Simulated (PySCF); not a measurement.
**Run report: BSiNH6O3, excited-state calculation**

BSiNH6O3, SMILES N[SiH2]OB(O)O, computed with TDA PBE0/def2-SVPD, vertical, gas phase, core orbitals frozen in the response (PySCF 2.14.0).

The run did not end well. The geometry comes from this level: GFN2-xTB.

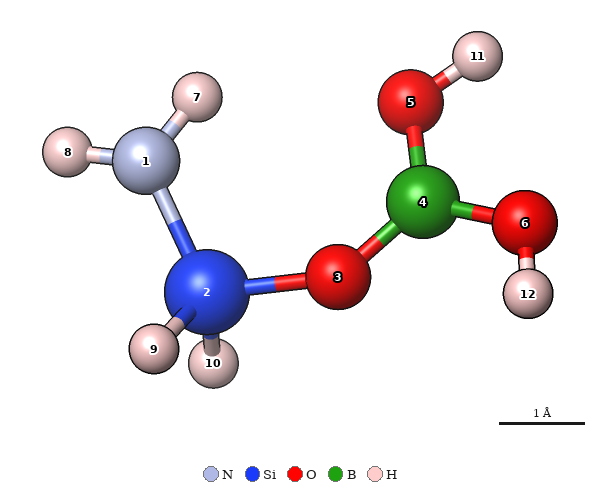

Figure 1. The input geometry (ball-and-stick view, seen at a tilt; atoms are numbered from 1 in the order of the input). Bond lengths as drawn: B–O 1.34 to 1.37 Å, H–N 1.01 Å, H–O 0.96 Å, H–Si 1.46 to 1.47 Å, N–Si 1.72 Å and O–Si 1.63 Å.

Input
```
{"job": {"kind": "uv", "xc": "PBE0", "basis": "def2-SVPD", "nstates": 12, "ntriplets": 5, "tda": true, "scf": {"diis": false, "max_cycle": 60}}, "charge": 0, "multiplicity": 1}
N     -1.909417     0.407472     0.648543
Si    -1.127221    -0.991016     0.031019
O      0.481244    -0.752913     0.029905
B      1.371450     0.244025    -0.026154
O      0.968847     1.540743    -0.153019
O      2.711681    -0.008951     0.039958
H     -1.467474     1.295425     0.465563
H     -2.911782     0.492198     0.640852
H     -1.302749    -2.084239     0.985242
H     -1.450683    -1.362766    -1.354154
H      1.704385     2.153273    -0.176729
H      2.932915    -0.933936     0.137107
```

The first line tells a small driver script what to run in PySCF; the rest is the geometry in Å.

Launch command:
```bash
OMP_NUM_THREADS=1 python <driver script> task.json out
```

Log
```
final grid: 99984 points
cycle   1  E = -597.6531320431  dE =  8.304e-01  |g| = 1.032e+00  |ddm| = 5.146e+00
cycle   2  E = -597.4660590324  dE =  1.871e-01  |g| = 1.428e+00  |ddm| = 2.831e+00
cycle   3  E = -597.2035327673  dE =  2.625e-01  |g| = 1.900e+00  |ddm| = 3.160e+00
cycle   4  E = -596.3917122440  dE =  8.118e-01  |g| = 2.695e+00  |ddm| = 4.499e+00
cycle   5  E = -595.6588555771  dE =  7.329e-01  |g| = 3.450e+00  |ddm| = 5.541e+00
cycle   6  E = -587.9325266064  dE =  7.726e+00  |g| = 5.333e+00  |ddm| = 1.094e+02
cycle   7  E = -576.7514589342  dE =  1.118e+01  |g| = 7.168e+00  |ddm| = 1.083e+02
cycle   8  E = -480.0887122547  dE =  9.666e+01  |g| = 8.813e+00  |ddm| = 3.108e+02
cycle   9  E = -379.7190492732  dE =  1.004e+02  |g| = 1.416e+01  |ddm| = 2.851e+02
cycle  10  E = -398.5297848998  dE = -1.881e+01  |g| = 1.295e+01  |ddm| = 2.022e+02
[... 40 cycles left out ...]
cycle  51  E = -285.8619514311  dE =  8.520e+01  |g| = 1.870e+01  |ddm| = 2.197e+02
cycle  52  E = -371.0599782061  dE = -8.520e+01  |g| = 1.438e+01  |ddm| = 2.197e+02
cycle  53  E = -285.8619514311  dE =  8.520e+01  |g| = 1.870e+01  |ddm| = 2.197e+02
cycle  54  E = -371.0599782061  dE = -8.520e+01  |g| = 1.438e+01  |ddm| = 2.197e+02
cycle  55  E = -285.8619514311  dE =  8.520e+01  |g| = 1.870e+01  |ddm| = 2.197e+02
cycle  56  E = -371.0599782061  dE = -8.520e+01  |g| = 1.438e+01  |ddm| = 2.197e+02
cycle  57  E = -285.8619514311  dE =  8.520e+01  |g| = 1.870e+01  |ddm| = 2.197e+02
cycle  58  E = -371.0599782061  dE = -8.520e+01  |g| = 1.438e+01  |ddm| = 2.197e+02
cycle  59  E = -285.8619514311  dE =  8.520e+01  |g| = 1.870e+01  |ddm| = 2.197e+02
cycle  60  E = -371.0599782061  dE = -8.520e+01  |g| = 1.438e+01  |ddm| = 2.197e+02
SCF not converged, last energy = -371.0599782061
```

What the run reported

```csv
quantity,value
outcome,not converged
total energy,−371.059978 hartree
HOMO,−114.36 eV
LUMO,−109.32 eV
dipole moment,379.02 D
hardware,"1 CPU thread, shared host"
wall time,44 s
peak memory,0.66 GiB
```

Diagnosis

Some settings of this run were drawn to be unusual or wrong. The run did not converge. At least one of its steps failed, so the values that rest on that step are not results.

Hardware used: one thread of Arm Neoverse V1. The machine was shared with other jobs.
